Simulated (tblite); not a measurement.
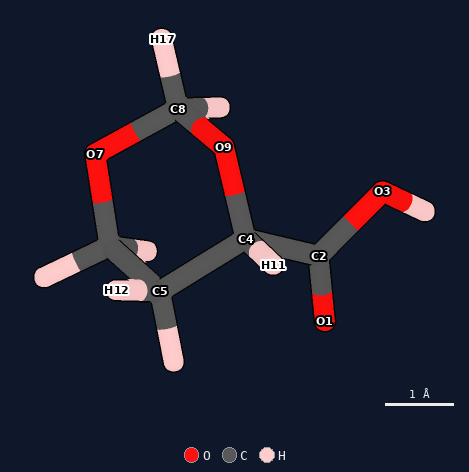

Figure 1. The structure as given in the input (stick view, seen on its broad side; atoms are numbered from 1 in the order of the input). Bond lengths as drawn: C–C 1.53 Å, C–H 1.08 to 1.11 Å, C–O 1.22 to 1.43 Å and H–O 0.97 Å.

**Run report: C$_{5}$H$_{8}$O$_{4}$, geometry relaxation**

System: C$_{5}$H$_{8}$O$_{4}$, SMILES O=C(O)[C@@H]1CCOCO1.
Method: GFN2-xTB geometry optimisation, gas phase (tblite 0.8.0).

It belongs to a series of runs on one base structure; here: constitutional isomer.

The input
```
{"job": {"kind": "relax", "xc": "GFN2-xTB", "basis": "xTB"}, "charge": 0, "multiplicity": 1}
O      1.993800    -0.732600    -1.185200
C      1.668400    -0.119400    -0.180700
O      2.403100     0.941800     0.228200
C      0.511200    -0.452500     0.767400
C     -0.557100    -1.296900     0.078900
C     -1.383200    -0.407500    -0.849500
O     -1.891100     0.702900    -0.118600
C     -0.838500     1.449800     0.495000
O     -0.095600     0.654500     1.411300
H      3.103800     1.023900    -0.436700
H      0.954700    -1.070300     1.570400
H     -1.230100    -1.709900     0.838500
H     -0.130000    -2.132500    -0.474600
H     -0.786300    -0.042100    -1.699500
H     -2.230300    -0.958500    -1.249400
H     -0.198500     1.892800    -0.259800
H     -1.301300     2.268600     1.054600
```

The first line tells a small driver script what to run in tblite; the rest is the geometry in Å.

Command:
```bash
OMP_NUM_THREADS=1 python <driver script> task.json out
```

What the program printed
```
step      E/eV     max force
  0    -845.05049    1.634
  1    -845.11059    1.532
  2    -845.13330    0.682
  3    -845.14966    0.408
  4    -845.17610    0.253
  5    -845.18133    0.206
  6    -845.18749    0.116
  7    -845.18951    0.106
  8    -845.19090    0.090
  9    -845.19182    0.076
 10    -845.19284    0.079
 11    -845.19370    0.058
 12    -845.19437    0.055
 13    -845.19482    0.051
 14    -845.19520    0.051
 15    -845.19557    0.045
 16    -845.19593    0.048
 17    -845.19618    0.037
 18    -845.19634    0.027
 19    -845.19645    0.024
 20    -845.19657    0.030
 21    -845.19671    0.035
 22    -845.19689    0.036
 23    -845.19705    0.037
 24    -845.19719    0.031
 25    -845.19730    0.023
 26    -845.19739    0.024
 27    -845.19747    0.020
 28    -845.19755    0.019
 29    -845.19762    0.015
 30    -845.19767    0.018
 31    -845.19772    0.017
 32    -845.19776    0.017
 33    -845.19780    0.017
 34    -845.19785    0.021
 35    -845.19791    0.019
 36    -845.19797    0.019
 37    -845.19802    0.020
 38    -845.19807    0.019
 39    -845.19812    0.020
 40    -845.19817    0.020
 41    -845.19823    0.020
 42    -845.19829    0.016
 43    -845.19833    0.014
 44    -845.19835    0.011
 45    -845.19837    0.012
 46    -845.19839    0.011
 47    -845.19842    0.010
 48    -845.19844    0.011
 49    -845.19846    0.011
 50    -845.19848    0.013
 51    -845.19851    0.013
 52    -845.19853    0.013
 53    -845.19856    0.016
 54    -845.19859    0.016
 55    -845.19864    0.020
 56    -845.19870    0.021
 57    -845.19876    0.015
 58    -845.19880    0.018
 59    -845.19884    0.015
 60    -845.19888    0.015
 61    -845.19893    0.019
 62    -845.19898    0.019
 63    -845.19903    0.016
 64    -845.19906    0.017
 65    -845.19909    0.021
 66    -845.19912    0.014
 67    -845.19914    0.014
 68    -845.19919    0.014
 69    -845.19921    0.012
 70    -845.19923    0.012
 71    -845.19925    0.009
```

Trajectory as extended XYZ (Å, eV, eV/Å), 13 of the 72 frames kept, from step=0 to step=71
```
17
Properties=species:S:1:pos:R:3:forces:R:3 step=0 energy=-845.05049
O     1.9938   -0.7326   -1.1852   -0.7590   0.5420   1.3420
C     1.6684   -0.1194   -0.1807    0.7270   0.1360  -0.7010
O     2.4031    0.9418    0.2282   -0.5780  -0.7420  -0.3840
C     0.5112   -0.4525    0.7674    0.0220  -0.3980   0.1170
C    -0.5571   -1.2969    0.0789   -0.3670  -0.3500  -0.2420
C    -1.3832   -0.4075   -0.8495    0.1590   0.3290   0.1130
O    -1.8911    0.7029   -0.1186    0.6210   0.4400   0.2590
C    -0.8385    1.4498    0.4950   -0.7730  -0.9880   0.3490
O    -0.0956    0.6545    1.4113    0.0760   0.4630  -0.7120
H     3.1038    1.0239   -0.4367    0.2550   0.2950   0.1200
H     0.9547   -1.0703    1.5704    0.0410   0.3100  -0.0280
H    -1.2301   -1.7099    0.8385    0.1000   0.1270   0.0010
H    -0.1300   -2.1325   -0.4746    0.1750   0.1210  -0.0390
H    -0.7863   -0.0421   -1.6995    0.1320  -0.0460   0.0870
H    -2.2303   -0.9585   -1.2494   -0.2280   0.0750   0.0620
H    -0.1985    1.8928   -0.2598    0.4610  -0.0180  -0.4750
H    -1.3013    2.2686    1.0546   -0.0620  -0.2950   0.1320
17
Properties=species:S:1:pos:R:3:forces:R:3 step=6 energy=-845.18749
O     1.9294   -0.7624   -1.1604    0.0500  -0.0200  -0.0850
C     1.6605   -0.1187   -0.1815   -0.0130  -0.0540  -0.0610
O     2.3804    0.9312    0.2106   -0.0860  -0.0720  -0.0310
C     0.5069   -0.4645    0.7649    0.0420   0.0510   0.0230
C    -0.5668   -1.3102    0.0684    0.0400   0.0370   0.0460
C    -1.3810   -0.3958   -0.8474    0.0080  -0.0360   0.0190
O    -1.8763    0.7105   -0.1142    0.0850  -0.0080   0.0170
C    -0.8409    1.4261    0.4810    0.0050  -0.0050  -0.0070
O    -0.0678    0.6721    1.3735   -0.0540   0.0070   0.0860
H     3.1245    1.0683   -0.4013   -0.0380   0.0310   0.0590
H     0.9634   -1.0317    1.5858    0.0080  -0.0040   0.0560
H    -1.2279   -1.7061    0.8405    0.0100  -0.0780  -0.0390
H    -0.1067   -2.1222   -0.4929   -0.0170   0.0510   0.0080
H    -0.7607   -0.0438   -1.6854    0.0050  -0.0110   0.0150
H    -2.2560   -0.9183   -1.2340   -0.0250   0.0330  -0.0530
H    -0.1794    1.8659   -0.2939   -0.0600   0.0150  -0.0430
H    -1.3088    2.2117    1.0764    0.0400   0.0620  -0.0090
17
Properties=species:S:1:pos:R:3:forces:R:3 step=12 energy=-845.19437
O     1.9286   -0.7713   -1.1738   -0.0320  -0.0190   0.0140
C     1.6534   -0.1327   -0.1935    0.0370   0.0320   0.0120
O     2.3596    0.9221    0.2057   -0.0120   0.0260   0.0330
C     0.5066   -0.4671    0.7698    0.0120   0.0100  -0.0100
C    -0.5666   -1.3113    0.0739    0.0010  -0.0330   0.0020
C    -1.3787   -0.3956   -0.8423   -0.0030  -0.0070   0.0110
O    -1.8715    0.7104   -0.1080   -0.0210   0.0030   0.0050
C    -0.8366    1.4288    0.4817   -0.0010   0.0020  -0.0050
O    -0.0638    0.6756    1.3752    0.0110   0.0150  -0.0090
H     3.1157    1.0820   -0.3841   -0.0460  -0.0150  -0.0090
H     0.9669   -1.0241    1.5981   -0.0210  -0.0020  -0.0300
H    -1.2249   -1.7290    0.8351   -0.0180  -0.0330   0.0040
H    -0.0996   -2.1111   -0.4955    0.0170  -0.0210  -0.0290
H    -0.7537   -0.0484   -1.6793    0.0140   0.0250   0.0320
H    -2.2567   -0.9048   -1.2413   -0.0020  -0.0130   0.0060
H    -0.1880    1.8652   -0.3037    0.0430   0.0160  -0.0300
H    -1.2976    2.2233    1.0720    0.0200   0.0130   0.0010
17
Properties=species:S:1:pos:R:3:forces:R:3 step=18 energy=-845.19634
O     1.9249   -0.7732   -1.1714    0.0060   0.0040   0.0070
C     1.6495   -0.1342   -0.1914   -0.0010   0.0060   0.0050
O     2.3487    0.9236    0.2100    0.0030   0.0080  -0.0070
C     0.5034   -0.4684    0.7697   -0.0100  -0.0190   0.0160
C    -0.5668   -1.3182    0.0748   -0.0110   0.0060  -0.0090
C    -1.3792   -0.3969   -0.8359   -0.0020   0.0180  -0.0040
O    -1.8704    0.7110   -0.1021   -0.0140   0.0050   0.0020
C    -0.8318    1.4333    0.4769    0.0060  -0.0130   0.0070
O    -0.0600    0.6801    1.3709    0.0020  -0.0100   0.0090
H     3.1002    1.0861   -0.3836   -0.0010   0.0110  -0.0150
H     0.9633   -1.0246    1.5969   -0.0050  -0.0090   0.0190
H    -1.2241   -1.7491    0.8307    0.0130   0.0000  -0.0020
H    -0.0937   -2.1103   -0.5030   -0.0020   0.0110  -0.0010
H    -0.7477   -0.0427   -1.6647    0.0030  -0.0020  -0.0100
H    -2.2555   -0.9039   -1.2420    0.0040   0.0090   0.0120
H    -0.1833    1.8663   -0.3129    0.0040  -0.0200  -0.0110
H    -1.2846    2.2331    1.0673    0.0040  -0.0050  -0.0170
17
Properties=species:S:1:pos:R:3:forces:R:3 step=24 energy=-845.19719
O     1.9254   -0.7722   -1.1654    0.0070  -0.0030   0.0080
C     1.6492   -0.1336   -0.1852   -0.0110  -0.0130   0.0050
O     2.3439    0.9300    0.2092   -0.0050  -0.0050  -0.0080
C     0.5029   -0.4725    0.7756   -0.0090   0.0060  -0.0010
C    -0.5671   -1.3180    0.0737    0.0100  -0.0030  -0.0010
C    -1.3800   -0.3929   -0.8336    0.0030  -0.0210   0.0030
O    -1.8711    0.7132   -0.0987    0.0150  -0.0100  -0.0030
C    -0.8268    1.4305    0.4753   -0.0020   0.0100   0.0000
O    -0.0612    0.6770    1.3744   -0.0030   0.0070  -0.0030
H     3.0888    1.0939   -0.3927   -0.0010   0.0150   0.0010
H     0.9565   -1.0316    1.6048    0.0020   0.0060  -0.0070
H    -1.2208   -1.7591    0.8267   -0.0030   0.0180  -0.0100
H    -0.0923   -2.1040   -0.5107    0.0060   0.0020  -0.0040
H    -0.7462   -0.0384   -1.6616   -0.0240  -0.0040   0.0020
H    -2.2562   -0.8998   -1.2384   -0.0050  -0.0010  -0.0120
H    -0.1778    1.8518   -0.3213    0.0120  -0.0190   0.0220
H    -1.2743    2.2377    1.0579    0.0090   0.0160   0.0090
17
Properties=species:S:1:pos:R:3:forces:R:3 step=30 energy=-845.19767
O     1.9279   -0.7761   -1.1590    0.0010  -0.0090   0.0050
C     1.6482   -0.1343   -0.1819    0.0080   0.0000   0.0000
O     2.3390    0.9337    0.2074   -0.0110   0.0120   0.0000
C     0.5011   -0.4732    0.7783    0.0150   0.0050  -0.0090
C    -0.5662   -1.3182    0.0713    0.0020   0.0050   0.0070
C    -1.3816   -0.3933   -0.8332   -0.0010   0.0050  -0.0020
O    -1.8701    0.7129   -0.0960    0.0070   0.0090  -0.0020
C    -0.8238    1.4293    0.4760    0.0060  -0.0010  -0.0020
O    -0.0627    0.6756    1.3784   -0.0040  -0.0100  -0.0010
H     3.0806    1.1034   -0.3972   -0.0070  -0.0030   0.0060
H     0.9536   -1.0332    1.6073    0.0030  -0.0040  -0.0070
H    -1.2206   -1.7599    0.8224   -0.0080  -0.0110   0.0010
H    -0.0882   -2.1007   -0.5155   -0.0020   0.0000   0.0090
H    -0.7519   -0.0377   -1.6628    0.0010   0.0050  -0.0100
H    -2.2584   -0.8990   -1.2386   -0.0070  -0.0040   0.0080
H    -0.1685    1.8392   -0.3207   -0.0030   0.0060   0.0020
H    -1.2652    2.2438    1.0538    0.0010  -0.0050  -0.0030
17
Properties=species:S:1:pos:R:3:forces:R:3 step=36 energy=-845.19797
O     1.9347   -0.7827   -1.1510    0.0160  -0.0020   0.0030
C     1.6481   -0.1350   -0.1800   -0.0010   0.0060  -0.0070
O     2.3289    0.9413    0.2041   -0.0030   0.0030  -0.0040
C     0.5010   -0.4746    0.7784   -0.0040  -0.0030   0.0070
C    -0.5666   -1.3176    0.0706   -0.0030  -0.0080  -0.0080
C    -1.3826   -0.3924   -0.8339   -0.0040   0.0040   0.0020
O    -1.8672    0.7161   -0.0976   -0.0080   0.0010   0.0050
C    -0.8193    1.4284    0.4761   -0.0020   0.0040   0.0000
O    -0.0635    0.6722    1.3805    0.0030   0.0080   0.0040
H     3.0733    1.1105   -0.3969    0.0000   0.0020  -0.0010
H     0.9549   -1.0369    1.6047   -0.0030  -0.0080   0.0080
H    -1.2224   -1.7630    0.8188    0.0020   0.0090   0.0060
H    -0.0868   -2.0994   -0.5147   -0.0010  -0.0110  -0.0160
H    -0.7576   -0.0367   -1.6676    0.0060  -0.0170   0.0020
H    -2.2619   -0.8990   -1.2332   -0.0010   0.0050   0.0000
H    -0.1612    1.8352   -0.3192    0.0070   0.0090  -0.0070
H    -1.2587    2.2456    1.0510   -0.0030  -0.0020   0.0070
17
Properties=species:S:1:pos:R:3:forces:R:3 step=41 energy=-845.19823
O     1.9469   -0.7890   -1.1423    0.0010  -0.0030   0.0060
C     1.6486   -0.1350   -0.1790    0.0080  -0.0100   0.0100
O     2.3183    0.9504    0.1992    0.0020   0.0010  -0.0020
C     0.5008   -0.4769    0.7786   -0.0020  -0.0020  -0.0120
C    -0.5673   -1.3189    0.0687   -0.0030   0.0060   0.0020
C    -1.3842   -0.3917   -0.8336    0.0030  -0.0080  -0.0010
O    -1.8649    0.7194   -0.0984    0.0080  -0.0070  -0.0050
C    -0.8154    1.4295    0.4759    0.0030  -0.0060   0.0050
O    -0.0630    0.6704    1.3814    0.0050  -0.0080  -0.0080
H     3.0672    1.1173   -0.3968   -0.0010   0.0070  -0.0050
H     0.9540   -1.0427    1.6039   -0.0110   0.0140  -0.0080
H    -1.2233   -1.7629    0.8177    0.0080  -0.0030   0.0000
H    -0.0884   -2.1007   -0.5190   -0.0140   0.0130   0.0070
H    -0.7604   -0.0421   -1.6707    0.0010   0.0010   0.0060
H    -2.2664   -0.8968   -1.2283   -0.0020   0.0030  -0.0050
H    -0.1547    1.8353   -0.3186   -0.0110   0.0010   0.0100
H    -1.2547    2.2464    1.0516    0.0050   0.0000  -0.0010
17
Properties=species:S:1:pos:R:3:forces:R:3 step=47 energy=-845.19842
O     1.9578   -0.7962   -1.1341    0.0020  -0.0080   0.0030
C     1.6510   -0.1369   -0.1771    0.0020  -0.0030  -0.0030
O     2.3116    0.9564    0.1951    0.0000  -0.0010   0.0000
C     0.5005   -0.4784    0.7769    0.0100   0.0020  -0.0010
C    -0.5690   -1.3190    0.0677    0.0060   0.0010   0.0030
C    -1.3854   -0.3917   -0.8339   -0.0030   0.0050   0.0020
O    -1.8631    0.7209   -0.0996    0.0010   0.0050   0.0090
C    -0.8130    1.4288    0.4764    0.0010   0.0070  -0.0020
O    -0.0614    0.6686    1.3809   -0.0080  -0.0040  -0.0030
H     3.0615    1.1251   -0.3991   -0.0040   0.0000  -0.0030
H     0.9509   -1.0445    1.6026    0.0040  -0.0050   0.0040
H    -1.2223   -1.7641    0.8181   -0.0050   0.0010   0.0000
H    -0.0925   -2.1003   -0.5215    0.0040  -0.0040   0.0000
H    -0.7613   -0.0447   -1.6717    0.0020   0.0060  -0.0010
H    -2.2697   -0.8943   -1.2268    0.0000  -0.0040  -0.0080
H    -0.1522    1.8360   -0.3166   -0.0030   0.0000  -0.0050
H    -1.2504    2.2462    1.0527   -0.0080   0.0000   0.0040
17
Properties=species:S:1:pos:R:3:forces:R:3 step=53 energy=-845.19856
O     1.9683   -0.8069   -1.1255    0.0020  -0.0030   0.0030
C     1.6544   -0.1408   -0.1756   -0.0040   0.0040  -0.0030
O     2.3071    0.9594    0.1904   -0.0050   0.0030  -0.0060
C     0.5016   -0.4799    0.7761   -0.0040   0.0050   0.0050
C    -0.5693   -1.3187    0.0670   -0.0010  -0.0010  -0.0020
C    -1.3859   -0.3899   -0.8336    0.0050   0.0000  -0.0040
O    -1.8635    0.7225   -0.0987   -0.0040  -0.0080   0.0010
C    -0.8127    1.4298    0.4770   -0.0050  -0.0090   0.0020
O    -0.0611    0.6671    1.3797    0.0090   0.0110   0.0070
H     3.0558    1.1316   -0.4042    0.0000  -0.0090  -0.0020
H     0.9506   -1.0467    1.6026   -0.0030   0.0000   0.0000
H    -1.2227   -1.7631    0.8178   -0.0050   0.0030  -0.0010
H    -0.0946   -2.1013   -0.5220    0.0040  -0.0010  -0.0050
H    -0.7618   -0.0415   -1.6709    0.0070   0.0040  -0.0010
H    -2.2694   -0.8926   -1.2292    0.0030   0.0030   0.0050
H    -0.1530    1.8377   -0.3168   -0.0050   0.0020   0.0070
H    -1.2509    2.2453    1.0560    0.0060  -0.0040  -0.0060
17
Properties=species:S:1:pos:R:3:forces:R:3 step=59 energy=-845.19884
O     1.9892   -0.8306   -1.1046   -0.0040   0.0010   0.0020
C     1.6583   -0.1476   -0.1727    0.0000   0.0000   0.0040
O     2.2931    0.9689    0.1745   -0.0020   0.0070  -0.0120
C     0.5026   -0.4814    0.7767   -0.0090  -0.0050  -0.0010
C    -0.5690   -1.3176    0.0647   -0.0060   0.0010  -0.0020
C    -1.3834   -0.3862   -0.8348    0.0000  -0.0020   0.0010
O    -1.8643    0.7199   -0.0933    0.0010   0.0040  -0.0060
C    -0.8135    1.4287    0.4803    0.0020   0.0050   0.0050
O    -0.0566    0.6675    1.3800   -0.0040  -0.0050   0.0010
H     3.0445    1.1370   -0.4176    0.0090  -0.0050  -0.0040
H     0.9479   -1.0512    1.6033   -0.0030   0.0060  -0.0010
H    -1.2270   -1.7586    0.8138    0.0090  -0.0090  -0.0030
H    -0.0956   -2.1012   -0.5245    0.0020   0.0070   0.0090
H    -0.7578   -0.0310   -1.6686   -0.0030  -0.0050   0.0050
H    -2.2659   -0.8883   -1.2331    0.0060   0.0000  -0.0090
H    -0.1586    1.8407   -0.3145    0.0080  -0.0030  -0.0040
H    -1.2509    2.2431    1.0606   -0.0060   0.0030   0.0130
17
Properties=species:S:1:pos:R:3:forces:R:3 step=65 energy=-845.19909
O     2.0077   -0.8540   -1.0824   -0.0080   0.0070   0.0180
C     1.6606   -0.1527   -0.1698    0.0000  -0.0020  -0.0140
O     2.2783    0.9812    0.1524    0.0010  -0.0120  -0.0020
C     0.5014   -0.4818    0.7775    0.0100   0.0030  -0.0010
C    -0.5698   -1.3164    0.0629    0.0080  -0.0010   0.0060
C    -1.3816   -0.3823   -0.8354    0.0010  -0.0010  -0.0020
O    -1.8649    0.7205   -0.0906    0.0040   0.0010   0.0000
C    -0.8144    1.4292    0.4850   -0.0030   0.0030  -0.0040
O    -0.0555    0.6669    1.3820   -0.0120  -0.0060  -0.0040
H     3.0376    1.1382   -0.4330   -0.0050  -0.0020  -0.0040
H     0.9432   -1.0537    1.6041    0.0070  -0.0020   0.0050
H    -1.2285   -1.7597    0.8098    0.0000  -0.0030   0.0030
H    -0.0942   -2.0994   -0.5248    0.0020   0.0030  -0.0070
H    -0.7535   -0.0231   -1.6653    0.0100   0.0010  -0.0030
H    -2.2605   -0.8838   -1.2414   -0.0110   0.0010   0.0010
H    -0.1608    1.8426   -0.3107    0.0000   0.0060   0.0130
H    -1.2522    2.2403    1.0699   -0.0030   0.0040  -0.0060
17
Properties=species:S:1:pos:R:3:forces:R:3 step=71 energy=-845.19925
O     2.0140   -0.8669   -1.0703   -0.0010   0.0010  -0.0020
C     1.6604   -0.1551   -0.1685    0.0020  -0.0030   0.0020
O     2.2724    0.9853    0.1406   -0.0010  -0.0040   0.0010
C     0.5010   -0.4817    0.7788    0.0000   0.0050   0.0020
C    -0.5691   -1.3164    0.0624    0.0010   0.0010   0.0000
C    -1.3797   -0.3808   -0.8361    0.0010   0.0040   0.0010
O    -1.8649    0.7213   -0.0916    0.0040   0.0050  -0.0010
C    -0.8163    1.4299    0.4876    0.0030   0.0010   0.0020
O    -0.0588    0.6652    1.3838    0.0050   0.0070   0.0040
H     3.0335    1.1366   -0.4440   -0.0060   0.0010  -0.0030
H     0.9437   -1.0537    1.6054   -0.0030   0.0010  -0.0020
H    -1.2276   -1.7615    0.8084   -0.0030  -0.0030  -0.0020
H    -0.0920   -2.0972   -0.5271    0.0000  -0.0030  -0.0020
H    -0.7482   -0.0200   -1.6631    0.0000  -0.0040  -0.0040
H    -2.2588   -0.8800   -1.2450    0.0050  -0.0020   0.0020
H    -0.1610    1.8472   -0.3042    0.0000  -0.0010   0.0010
H    -1.2557    2.2398    1.0731   -0.0050  -0.0050   0.0000
```

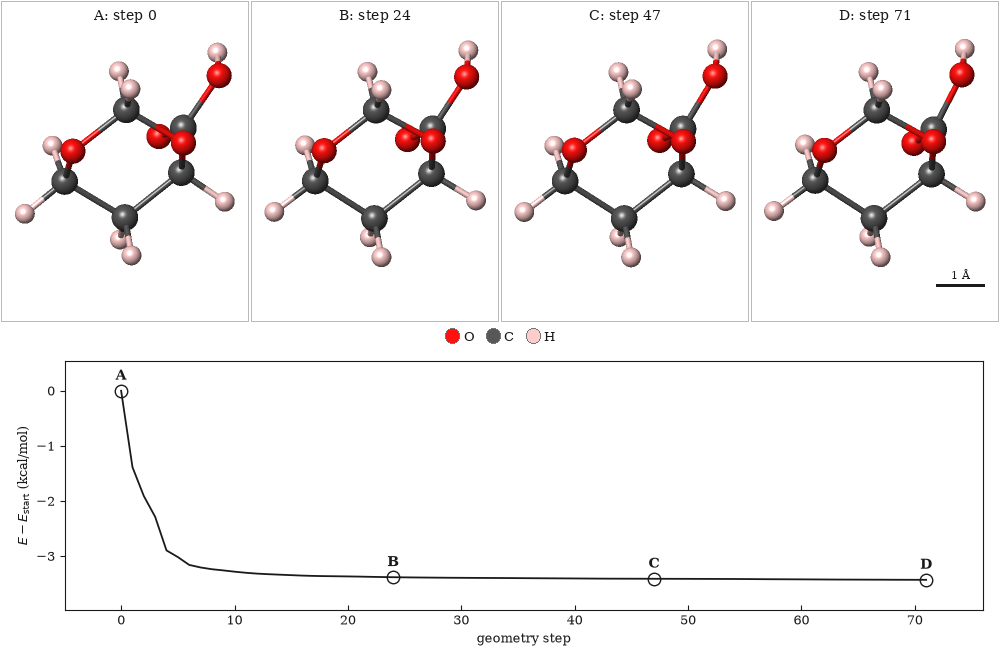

Figure 2. Frames of the relaxation (ball-and-stick view, seen at a tilt) above the curves, on which the letters mark them (steps are counted from 0).

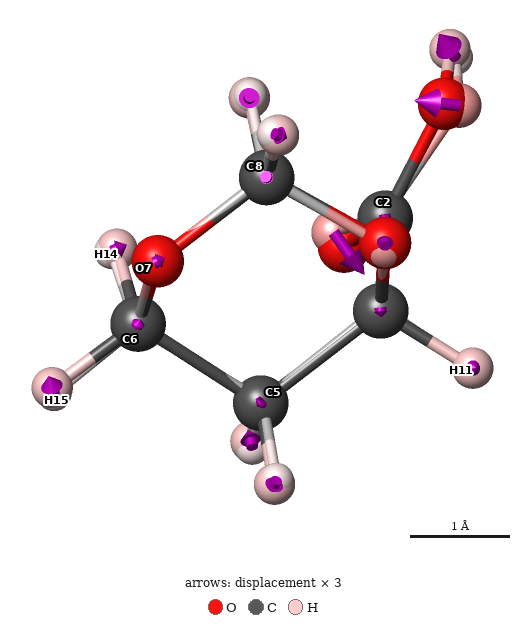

Figure 3. Start (faint) and end (solid) with the displacements as pink arrows, magnified 3 times (ball-and-stick view, seen at a tilt). The two geometries are laid on each other by the best rigid fit. The energy falls by 3.43 kcal/mol in 71 geometry steps. The largest force component goes from 1.3 to 0.007 eV/Å. The largest move after the best rigid fit is that of O1, 0.18 Å. By element the largest moves are O 0.18 Å, H 0.13 Å, C 0.04 Å. Among the contacts that change: O7–C8 1.429 → 1.392 Å, C8–H16 1.084 → 1.109 Å, C2–O3 1.354 → 1.331 Å, C8–O9 1.423 → 1.401 Å. Among the angles that change: C2–O3–H10 104.6° → 110.7°, O1–C2–O3 119.8° → 123.1°, C5–C4–H11 107.4° → 110.4°. (Atoms are counted from 1 in the order of the input.)

Results in brief

| quantity | value |
| --- | --- |
| outcome | converged |
| total energy | −845.1992 eV |
| hardware | 1 CPU thread, shared host |
| wall time | 2.6 s |
| peak memory | 0.18 GiB |

Hardware used: one thread of Intel Xeon at 2.5 GHz. The machine was shared with other jobs.
